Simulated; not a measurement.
# Sr3W: a trial structure relaxed

Where does Sr3W go from the start given, anti-BiF3 (D0_3) type (Fm-3m, No. 225)?

Program: an electronic-structure code. Level of theory: DFT PBE, scalar-relativistic, plane waves, PAW. These are calculated values, not measurements.

## (1) The system as given

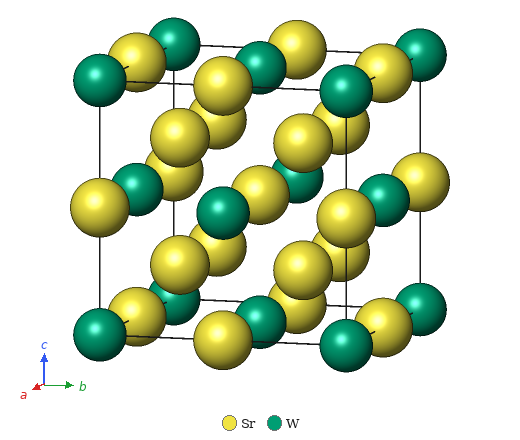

Start, viewed slightly off an axis; strontium yellow, tungsten teal. Atoms on the faces are drawn again on the opposite ones. The cell drawn here is the conventional one.

Structure file:

```cif
data_structure
_symmetry_space_group_name_H-M 'P 1'
_symmetry_Int_Tables_number 1
_cell_length_a 5.6858
_cell_length_b 5.6858
_cell_length_c 5.6858
_cell_angle_alpha 60.000
_cell_angle_beta 60.000
_cell_angle_gamma 60.000
_cell_volume 129.98
loop_
_atom_site_label
_atom_site_type_symbol
_atom_site_fract_x
_atom_site_fract_y
_atom_site_fract_z
_atom_site_occupancy
Sr1 Sr 0.50000 0.50000 0.50000 1
Sr2 Sr 0.25000 0.25000 0.25000 1
Sr3 Sr 0.75000 0.75000 0.75000 1
W1 W 0.00000 0.00000 0.00000 1
```

## (2) Probe: one point at the start

The input, input.yaml:

```yaml
crystal:
  lattice:
    - [0.0, 4.0204906834, 4.0204906834]
    - [4.0204906834, 0.0, 4.0204906834]
    - [4.0204906834, 4.0204906834, 0.0]
  atoms:
    - { symbol: Sr, position: [0.5, 0.5, 0.5] }
    - { symbol: Sr, position: [0.25, 0.25, 0.25] }
    - { symbol: Sr, position: [0.75, 0.75, 0.75] }
    - { symbol: W, position: [0.0, 0.0, 0.0] }
basis:
  ecutwfc: 420
kpoints:
  mp_grid: { grid: [4, 4, 4] }
hamiltonian:
  xc: pbe
scf:
  occupations: { method: gaussian, width: 0.1 }
  lower_state_search: "off"
output:
  forces: true
  stress: true
  eigenvalues: true
```

Command:

```sh
dft run input.yaml --threads 1 --pin off --max-ram 2560MiB --backend cpu --events-out ev --progress --plain --runs-dir out
```

The program printed, cut to the lines that bear on the results:

```text
[...]
SCF converged after 7 iterations
Free energy (F): -21012.637312 eV
[...]
E sigma→0 (E₀):  -21012.610445 eV
Entropy (-TS):   -0.053734 eV (-13.434 meV/atom)
Fermi energy:    9.287192 eV
[...]
--- Forces (eV/Å), atoms counted from 1 ---
  atom   1  Sr    -0.00000000     0.00000000    -0.00000000
  atom   2  Sr     0.00000000    -0.00000000     0.00000000
  atom   3  Sr    -0.00000000    -0.00000000     0.00000000
  atom   4  W     -0.00000000    -0.00000000     0.00000000
[...]
--- Stress (GPa, compression-positive) ---
        1.419664       0.000000       0.000000
        0.000000       1.419664       0.000000
        0.000000       0.000000       1.419664
  P = ⅓ Tr σ = 1.4197 GPa (14.197 kbar)
--- Band table (eV; the first three rows and the last of 8) ---
  k-point 0: bands = ["-64.0590", "-28.2738", "-28.2738", "-28.2738", "-26.6364", "-25.8782", "-25.8533", "-8.7703", "-8.7703", "-8.7703", "-8.0635", "-8.0635", "-8.0635", "-7.8153", "-7.8153", "-7.8153", "4.7328", "8.1138", "8.1138", "9.1292", "9.1292", "9.1292", "9.8536", "9.8536", [...]
[...]
```

It took 1.6 s on 1 thread of Arm Neoverse V2, shared host; peak memory 0.34 GiB.

From the probe: pressure 1.4 GPa, largest force 0.00 eV/Å, gap on this mesh none (metal). By this gap the next run takes a mesh of 10×10×10.

## (3) The relaxation

Changes to input.yaml since step 2:

```diff
@@ -13,3 +13,3 @@
 kpoints:
-  mp_grid: { grid: [4, 4, 4] }
+  mp_grid: { grid: [10, 10, 10] }
 hamiltonian:
@@ -18,3 +18,2 @@
   occupations: { method: gaussian, width: 0.1 }
-  lower_state_search: "off"
 output:
@@ -23 +22,6 @@
   eigenvalues: true
+relax:
+  adjacent_minimum: "off"
+  f_tol: 0.01
+  max_steps: 80
+  cell: { stress_tol: 0.05 }
```

Command:

```sh
dft run input.yaml --threads 1 --pin off --max-ram 2560MiB --backend cpu --events-out ev --progress --plain --runs-dir out
```

The program printed:

```text
Warning: RAYON_NUM_THREADS=1 ignored (pool sized by the plan → 1); use --threads N
Engine: dft, aarch64-unknown-linux-gnu
Pseudopotentials: kind: paw
Pseudopotential: Sr, paw, valence charge 10, recommended cutoff 420 eV (normal), Sr.paw
Pseudopotential: W, paw, valence charge 14, recommended cutoff 420 eV (normal), W.paw
Functional definition: PBE
  parameter kappa = 0.804
  parameter beta = 0.06672455060314922
  exchange = pbe_x(kappa = kappa, mu = beta*pi^2/3)
  correlation = pbe_c(beta = beta)
Crystal: 4 atoms, lattice volume = 129.977 Å³
Basis set: ecut = 420 eV, 2637 PW (Γ), exchange–correlation on 80×80×80 points (8 copies of the dense FFT grid, shifted against one another)
Bands: 27, of which v1, the nominal top of the filled ones, is band 22 counted from 1 (21 counted from 0)
Symmetry: 48 space group operations
Space group: Fm-3m (ITA 225), of the structure as read, at distance tolerance 5.1e-5 Å
k-points: 47 of 1000
Non-local potential: Sr, projectors of the file, l = 0: 3, l = 1: 2, l = 2: 2
Non-local potential: W, projectors of the file, l = 0: 3, l = 1: 2, l = 2: 2, l = 3: 1
PAW form: soft (Blöchl's): semilocal exchange-correlation on the pseudo side does not see the compensation charge
PAW one-centre angular grid: Sr, 110 points (default); XC on 64 Gauss nodes
PAW one-centre angular grid: W, 590 points (default); XC on 64 Gauss nodes
Initial density: superposition of atomic densities (neutral atoms: chi_scale 0, normalization atom), corrected by the library's trained network
Initial wavefunctions: pseudopotential atomic-orbital guess
Functional: x = pbe(κ = 0.804, μ = 0.2195149727645171), c = pbe(β = 0.06672455060314922)
SCF iter   1: F=—  HF=-21012.631477 eV  |F-HF|=—  |Δ(HF+E_count)|=         —  Δρ=6.02e-3  dr2=2.56e-2  ethr=1.77e-3  ⟨swp⟩=7.0  Hψ=7206  notcnv=0
preconditioner: auto → Kerker (q_TF=auto, 2.278 Å⁻¹)  [metal: Δε(μ)=0.006 eV  Ē_g=2.103 eV  σ=0.100 eV  W_gap=0.03  n_scr=26 (ndim 8)  ℏωp=11.3 eV  f_vac=0.000  D(μ)=13.53/eV (n_scr^D=168)]
SCF iter   2: F=—  HF=-21012.631771 eV  |F-HF|=—  |Δ(HF+E_count)|=   2.94e-4  Δρ=3.39e-3  dr2=1.24e-2  ethr=5.83e-5  ⟨swp⟩=2.0  Hψ=1814  notcnv=0
SCF iter   3: F=—  HF=-21012.631152 eV  |F-HF|=—  |Δ(HF+E_count)|=   6.19e-4  Δρ=1.78e-3  dr2=4.61e-3  ethr=2.82e-5  ⟨swp⟩=2.0  Hψ=1537  notcnv=0  defer=1
SCF iter   4: F=—  HF=-21012.630547 eV  |F-HF|=—  |Δ(HF+E_count)|=   6.05e-4  Δρ=2.82e-4  dr2=1.65e-4  ethr=1.05e-5  ⟨swp⟩=2.0  Hψ=1539  notcnv=0  defer=1
SCF iter   5: F=—  HF=-21012.630508 eV  |F-HF|=—  |Δ(HF+E_count)|=   3.85e-5  Δρ=6.71e-5  dr2=1.19e-5  ethr=3.75e-7  ⟨swp⟩=2.2  Hψ=1600  notcnv=0  defer=1
SCF iter   6: F=—  HF=-21012.630505 eV  |F-HF|=—  |Δ(HF+E_count)|=   3.78e-6  Δρ=2.65e-5  dr2=2.11e-6  ethr=2.71e-8  ⟨swp⟩=2.3  Hψ=2366  notcnv=0  defer=1
SCF iter   7: F=-21012.630504 eV  HF=-21012.630505 eV  |F-HF|=1.80e-8  |Δ(HF+E_count)|=   8.33e-8  Δρ=4.66e-6  dr2=4.37e-8  ethr=2.27e-10  ⟨swp⟩=6.7  Hψ=7014  notcnv=0
SCF 1 converged in 7 iterations: F = -21012.630504 eV  dr2 = 4.37e-8
relax step   1: F+E_penalty+E_count = -21012.63050449 eV  Δ(F+E_penalty+E_count) = +0.000e0 eV  max|allowed force component| = 3.469e-17 eV/Å  Δτ_max = 0.0000 Å  P = +1.353 GPa  Ω = 129.977 Å³  (7 SCF iters, dr2 threshold 1.00e-7 eV, accepted)
Crystal: 4 atoms, lattice volume = 134.730 Å³
Basis set: ecut = 420 eV, 2685 PW (Γ), exchange–correlation on 80×80×80 points (8 copies of the dense FFT grid, shifted against one another)
Initial density: handed on by an earlier stage of this run
Initial wavefunctions: those handed on with the density
iter 1 solved again at ethr=1.21e-4 eV; its pass at ethr=3.10e-3 eV (dr2=5.33e-2 eV) is discarded
SCF iter   1: F=—  HF=-21012.660514 eV  |F-HF|=—  |Δ(HF+E_count)|=         —  Δρ=3.59e-3  dr2=5.63e-2  ethr=1.21e-4  ⟨swp⟩=1.0  Hψ=6750  notcnv=0
preconditioner: auto → Kerker (q_TF=auto, 2.264 Å⁻¹)  [metal: Δε(μ)=0.007 eV  Ē_g=2.085 eV  σ=0.100 eV  W_gap=0.04  n_scr=26 (ndim 8)  ℏωp=11.1 eV  f_vac=0.000  D(μ)=13.77/eV (n_scr^D=168)]
SCF iter   2: F=—  HF=-21012.655224 eV  |F-HF|=—  |Δ(HF+E_count)|=   5.29e-3  Δρ=9.63e-4  dr2=3.60e-3  ethr=1.21e-4  ⟨swp⟩=2.0  Hψ=1456  notcnv=0
SCF iter   3: F=—  HF=-21012.654894 eV  |F-HF|=—  |Δ(HF+E_count)|=   3.30e-4  Δρ=2.14e-4  dr2=4.49e-5  ethr=8.19e-6  ⟨swp⟩=2.0  Hψ=1489  notcnv=0
SCF iter   4: F=—  HF=-21012.654914 eV  |F-HF|=—  |Δ(HF+E_count)|=   2.03e-5  Δρ=3.66e-5  dr2=2.50e-6  ethr=1.02e-7  ⟨swp⟩=2.0  Hψ=2339  notcnv=0
iter 5 did not close the SCF: its close was put off for the readings that it lacked (scf_convergence_deferred on its scf_iter line)
SCF iter   5: F=-21012.654914 eV  HF=-21012.654914 eV  |F-HF|=4.20e-8  |Δ(HF+E_count)|=   5.00e-7  Δρ=8.32e-6  dr2=1.47e-7  ethr=5.68e-9  ⟨swp⟩=2.1  Hψ=1850  notcnv=0
SCF iter   6: F=-21012.654914 eV  HF=-21012.654914 eV  |F-HF|=1.23e-8  |Δ(HF+E_count)|=   1.99e-9  Δρ=2.34e-6  dr2=1.72e-8  ethr=3.35e-10  ⟨swp⟩=4.1  Hψ=5824  notcnv=0
SCF 2 converged in 6 iterations: F = -21012.654914 eV  dr2 = 1.72e-8
relax step   2: F+E_penalty+E_count = -21012.65491448 eV  Δ(F+E_penalty+E_count) = -2.441e-2 eV  max|allowed force component| = 1.515e-16 eV/Å  Δτ_max = 0.0000 Å  P = +0.335 GPa  Ω = 134.730 Å³  energy of the carried Pulay correction = -2.419e-4 eV  (6 SCF iters, dr2 threshold 4.00e-7 eV, accepted)
Crystal: 4 atoms, lattice volume = 136.367 Å³
iter 1 solved again at ethr=1.33e-5 eV; its pass at ethr=3.10e-3 eV (dr2=5.85e-3 eV) is discarded
SCF iter   1: F=—  HF=-21012.657290 eV  |F-HF|=—  |Δ(HF+E_count)|=         —  Δρ=1.23e-3  dr2=6.80e-3  ethr=1.33e-5  ⟨swp⟩=2.4  Hψ=6319  notcnv=0
preconditioner: auto → Kerker (q_TF=auto, 2.260 Å⁻¹)  [metal: Δε(μ)=0.010 eV  Ē_g=2.063 eV  σ=0.100 eV  W_gap=0.06  n_scr=26 (ndim 8)  ℏωp=11.0 eV  f_vac=0.000  D(μ)=13.78/eV (n_scr^D=168)]
SCF iter   2: F=—  HF=-21012.656658 eV  |F-HF|=—  |Δ(HF+E_count)|=   6.32e-4  Δρ=3.12e-4  dr2=3.84e-4  ethr=1.33e-5  ⟨swp⟩=2.0  Hψ=1472  notcnv=0
SCF iter   3: F=—  HF=-21012.656619 eV  |F-HF|=—  |Δ(HF+E_count)|=   3.86e-5  Δρ=7.29e-5  dr2=6.67e-6  ethr=8.74e-7  ⟨swp⟩=2.0  Hψ=1480  notcnv=0
SCF iter   4: F=—  HF=-21012.656621 eV  |F-HF|=—  |Δ(HF+E_count)|=   2.32e-6  Δρ=2.00e-5  dr2=1.12e-6  ethr=1.52e-8  ⟨swp⟩=2.7  Hψ=2310  notcnv=0
iter 5 did not close the SCF: its close was put off for the readings that it lacked (scf_convergence_deferred on its scf_iter line)
SCF iter   5: F=-21012.656621 eV  HF=-21012.656621 eV  |F-HF|=5.35e-8  |Δ(HF+E_count)|=   1.85e-9  Δρ=4.92e-6  dr2=7.08e-8  ethr=2.55e-9  ⟨swp⟩=2.0  Hψ=1534  notcnv=0
SCF iter   6: F=-21012.656621 eV  HF=-21012.656621 eV  |F-HF|=6.08e-10  |Δ(HF+E_count)|=   8.50e-9  Δρ=8.85e-7  dr2=1.39e-9  ethr=1.61e-10  ⟨swp⟩=3.0  Hψ=4818  notcnv=0
SCF 3 converged in 6 iterations: F = -21012.656621 eV  dr2 = 1.39e-9
relax step   3: F+E_penalty+E_count = -21012.65662123 eV  Δ(F+E_penalty+E_count) = -1.707e-3 eV  max|allowed force component| = 2.024e-16 eV/Å  Δτ_max = 0.0000 Å  P = +0.018 GPa  Ω = 136.367 Å³  energy of the carried Pulay correction = -3.232e-4 eV  (6 SCF iters, dr2 threshold 2.80e-7 eV, accepted)
Initial wavefunctions: pseudopotential atomic-orbital guess (no wavefunctions were taken with the density)
iter 1 solved again at ethr=8.33e-7 eV; its pass at ethr=3.10e-3 eV (dr2=3.67e-4 eV) is discarded
SCF iter   1: F=—  HF=-21012.656887 eV  |F-HF|=—  |Δ(HF+E_count)|=         —  Δρ=9.26e-5  dr2=5.14e-7  ethr=8.33e-7  ⟨swp⟩=3.0  Hψ=10245  notcnv=0
eigensolver tolerance schedule: the retry pair's looser diagonalisation over-reported the residual by 713.03 of it (diagonalisation noise at 0.24 of the residual, at the tolerance the schedule requests for it); recorded, not acted on — ethr = c·dr2/N_el stays at c = 1.0e-1
preconditioner: auto → Kerker (q_TF=auto, 2.260 Å⁻¹)  [metal: Δε(μ)=0.001 eV  Ē_g=2.056 eV  σ=0.100 eV  W_gap=0.01  n_scr=26 (ndim 8)  ℏωp=11.0 eV  f_vac=0.000  D(μ)=13.76/eV (n_scr^D=168)]
SCF iter   2: F=—  HF=-21012.656938 eV  |F-HF|=—  |Δ(HF+E_count)|=   5.11e-5  Δρ=4.76e-5  dr2=1.47e-7  ethr=1.17e-9  ⟨swp⟩=2.8  Hψ=2440  notcnv=0
SCF iter   3: F=—  HF=-21012.656955 eV  |F-HF|=—  |Δ(HF+E_count)|=   1.70e-5  Δρ=1.39e-6  dr2=1.20e-9  ethr=3.33e-10  ⟨swp⟩=2.1  Hψ=2245  notcnv=0
SCF iter   4: F=—  HF=-21012.656955 eV  |F-HF|=—  |Δ(HF+E_count)|=   5.40e-9  Δρ=3.52e-7  dr2=1.83e-10  ethr=2.72e-12  ⟨swp⟩=2.1  Hψ=2346  notcnv=0
iter 5 did not close the SCF: its close was put off for the readings that it lacked (scf_convergence_deferred on its scf_iter line)
SCF iter   5: F=-21012.656955 eV  HF=-21012.656955 eV  |F-HF|=3.64e-12  |Δ(HF+E_count)|=  8.37e-11  Δρ=9.84e-8  dr2=1.41e-11  ethr=1.00e-12  ⟨swp⟩=2.0  Hψ=1429  notcnv=0
SCF iter   6: F=-21012.656955 eV  HF=-21012.656955 eV  |F-HF|=3.64e-12  |Δ(HF+E_count)|=  7.28e-12  Δρ=3.46e-8  dr2=3.18e-12  ethr=1.00e-12  ⟨swp⟩=4.4  Hψ=5143  notcnv=0
SCF 4 converged in 6 iterations: F = -21012.656955 eV  dr2 = 3.18e-12
relax step   4: F+E_penalty+E_count = -21012.65695534 eV  Δ(F+E_penalty+E_count) = -3.341e-4 eV  max|allowed force component| = 1.746e-16 eV/Å  Δτ_max = 0.0000 Å  P = +0.018 GPa  Ω = 136.367 Å³  stress off target by 1.83e-2 GPa  SCF on the basis re-selected at this cell (its energy is not comparable with the rows above)  (6 SCF iters)
basis re-selected at this cell: Δ(F+E_penalty+E_count) = -3.341e-4 eV, ΔP = +0.000 GPa vs the last step (what re-selecting the basis moved, of the pressure what is left beyond the Pulay correction that the steps carried, after the strain that the cell walked since its last selection, with what the two solves' SCF thresholds leave and, on support functions, any second-order correction that the steps lacked; it is no measure of the basis error at this ecutwfc). This SCF's stress stands 1.83e-2 GPa from its target on what of the cell is left free (relax.cell.stress_tol is 5.00e-2 GPa) and its largest allowed force component is 1.75e-16 eV/Å (relax.f_tol is 1.00e-2 eV/Å): within both
SCF converged after 6 iterations
Free energy (F): -21012.656955 eV
Harris-Foulkes:  -21012.656955 eV  (|F-HF|=3.64e-12)
Internal energy: -21012.588155 eV  (E = F + TS)
E sigma→0 (E₀):  -21012.622555 eV
Entropy (-TS):   -0.068800 eV (-17.200 meV/atom)
Fermi energy:    8.760639 eV
--- Per-component energies (eV) ---
  E_band       = -529.508708
  E_kinetic    = 1177.225626
  E_local      = -3108.750240  (includes V_loc(G=0)·N_el)
  E_nonlocal   = 613.379071
  E_hartree    = 875.986693
  E_xc         = -780.081077
  E_vxc        = -716.074705  (∫ρ·V_xc dr)
  E_paw        = -16647.156079  (= ΣΔE_a)
  E_vpaw       = -247.261754  (= ΣTr[D̂ρ^β])
  E_aug_tail   = -0.000056  (compensation charges beyond the density's cutoff)
  E_ewald      = -3143.192093
  E_smearing   = -0.068800  (= −TS)
  E_closure    = 0.000000  (closes the sum)
  Σ components = -21012.656955   (vs F -21012.656955, Δ=0.00e0)
--- Forces (eV/Å), atoms counted from 1 ---
  atom   1  Sr     0.00000000     0.00000000     0.00000000
  atom   2  Sr     0.00000000     0.00000000     0.00000000
  atom   3  Sr    -0.00000000    -0.00000000    -0.00000000
  atom   4  W     -0.00000000     0.00000000    -0.00000000
  max |Σ_I F_I| component: 4.16e-17 eV/Å
--- Stress (GPa, compression-positive) ---
        0.018320      -0.000000       0.000000
       -0.000000       0.018320      -0.000000
        0.000000      -0.000000       0.018320
  P = ⅓ Tr σ = 0.0183 GPa (0.183 kbar)
--- Band table (eV; the first three rows and the last of 47) ---
  k-point 0: bands = ["-64.6556", "-28.8632", "-28.8632", "-28.8632", "-27.2198", "-26.5073", "-26.4867", "-9.3308", "-9.3308", "-9.3308", "-8.6601", "-8.6601", "-8.6601", "-8.4515", "-8.4515", "-8.4515", "4.2781", "7.6965", "7.6965", "8.5860", "8.5860", "8.5860", "9.3192", "9.3192", "9.3192", "11.1366", "11.1366"]
  k-point 1: bands = ["-64.6556", "-28.8633", "-28.8632", "-28.8632", "-27.2193", "-26.5071", "-26.4873", "-9.3342", "-9.3342", "-9.3333", "-8.6539", "-8.6539", "-8.6458", "-8.4651", "-8.4542", "-8.4542", "4.3735", "7.7471", "7.7471", "8.5218", "8.5903", "8.5903", "9.0840", "9.3047", "9.3047", "11.0807", "11.0807"]
  k-point 2: bands = ["-64.6556", "-28.8634", "-28.8632", "-28.8632", "-27.2180", "-26.5064", "-26.4893", "-9.3428", "-9.3428", "-9.3379", "-8.6371", "-8.6371", "-8.6104", "-8.5002", "-8.4621", "-8.4621", "4.6476", "7.8904", "7.8904", "8.3837", "8.5623", "8.6069", "8.6069", "9.2600", "9.2600", "10.9035", "10.9035"]
  k-point 46: bands = ["-64.6556", "-28.8637", "-28.8635", "-28.8633", "-27.2129", "-26.5016", "-26.4990", "-9.4102", "-9.3629", "-9.3243", "-8.6892", "-8.5466", "-8.5215", "-8.5104", "-8.4893", "-8.4831", "6.1538", "7.4841", "7.4937", "7.5168", "8.6691", "8.8282", "8.9781", "9.3202", "9.3825", "10.3538", "10.5698"]
--- Relaxed structure (3 steps of the walk, 3 accepted, 1 SCFs on fresh bases) ---
  F+E_penalty+E_count = -21012.65695534 eV   max|allowed force component| = 1.746e-16 eV/Å   (the final SCF, on the basis selected at the relaxed cell)
  cell:  # Å, volume = 136.3672 Å³
    - [1.8789184371302483e-34, 4.085325469299811, 4.085325469299811]
    - [4.085325469299811, 2.7069163924757825e-35, 4.085325469299811]
    - [4.085325469299811, 4.085325469299811, 3.4552991598073216e-34]
  atoms:
    - { symbol: Sr, position: [0.5, 0.5, 0.5] }
    - { symbol: Sr, position: [0.25, 0.25, 0.25] }
    - { symbol: Sr, position: [0.75, 0.75, 0.75] }
    - { symbol: W, position: [-3.3182708951461354e-35, 7.634517999358777e-35, -2.8941310062928695e-35] }
```

It took 30 s on 1 thread of Arm Neoverse V2, shared host; peak memory 0.45 GiB.

Relaxation path:

```
step  energy from step 1 (eV/cell)  largest force component (eV/Å)  pressure (GPa)  volume (Å³)
   1                        0.0000                          0.0000            1.35       129.98
   2                       -0.0244                          0.0000            0.33       134.73
   3                       -0.0261                          0.0000            0.02       136.37
   4                       -0.0265                          0.0000            0.02       136.37
```

Step 1 is the start. Step 4 repeats the geometry before it on a plane-wave basis chosen anew for that cell, so its energy need not be comparable with the rows above.

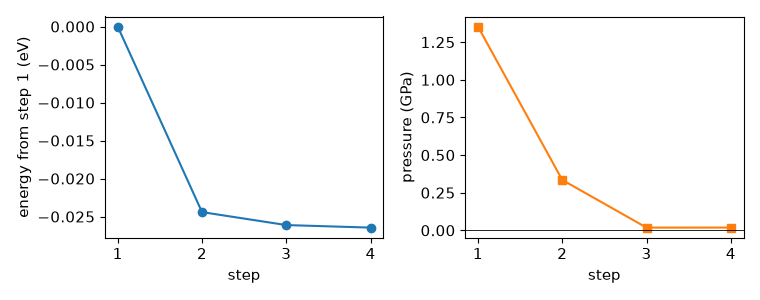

Energy and pressure along the relaxation.

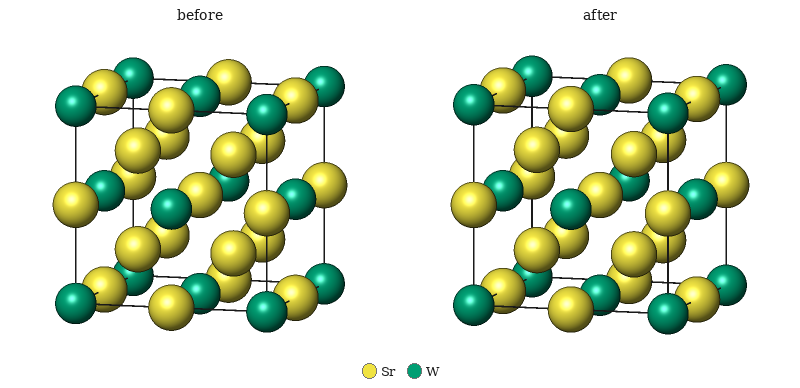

The structure before (left) and after (right) the relaxation, drawn at the same scale.

Lengths and angles in the start's conventional setting:

|  | before | after | change |
| --- | --- | --- | --- |
| a (Å) | 8.041 | 8.171 | +1.6 % |
| b (Å) | 8.041 | 8.171 | +1.6 % |
| c (Å) | 8.041 | 8.171 | +1.6 % |
| volume (Å³/atom) | 32.49 | 34.09 | +4.9 % |
| shortest distance (Å) | 3.482 | 3.538 | +1.6 % |
| space group (0.01 Å) | Fm-3m | Fm-3m | same |

The run keeps the 48 symmetry operations of the start, so it could not have lowered the symmetry.

(Continued in part 2 of 2.)
